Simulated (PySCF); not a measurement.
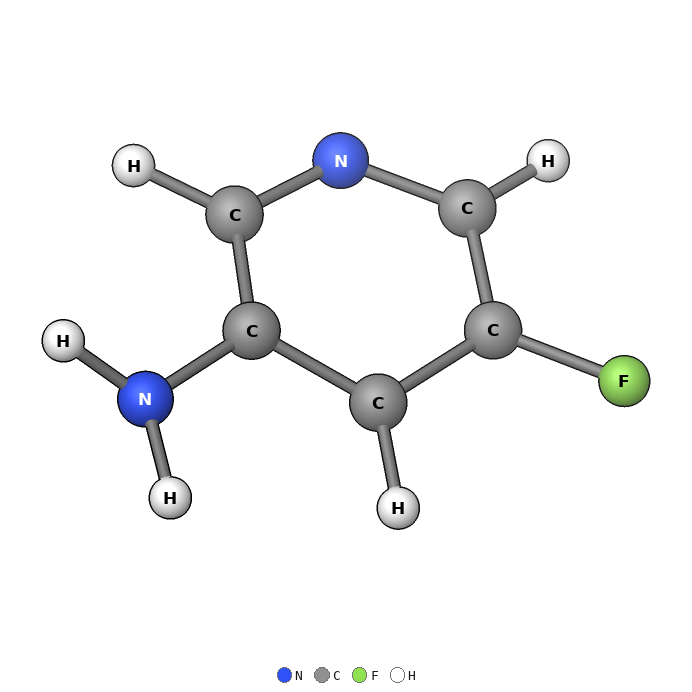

Geometry: a distorted geometry made from a computed GFN2-xTB structure, not a minimum. Method: CAM-B3LYP/def2-SVPD, gas phase (PySCF 2.14.0). Excitations: vertical, linear response.

What does the calculation give?

The species is C₅H₅FN₂ (`Nc1cncc(F)c1`).
- dipole moment: 3.72 D
- HOMO energy (Kohn–Sham orbital): −7.81 eV
- LUMO energy (Kohn–Sham orbital): 0.06 eV
- HOMO–LUMO gap: 7.87 eV
- mean static polarisability: 74.9 bohr³
- lowest vertical singlet excitation: 4.56 eV
- its oscillator strength: 0.019
- brightest of the 5 lowest singlets: 4.79 eV
- its oscillator strength: 0.05

Run time: the TDDFT CAM-B3LYP/def2-SVPD run behind this (13 atoms in its input) took 58 s of wall time on one thread of Arm Neoverse N1, with a peak memory of 0.94 GiB. The host was shared with other jobs.
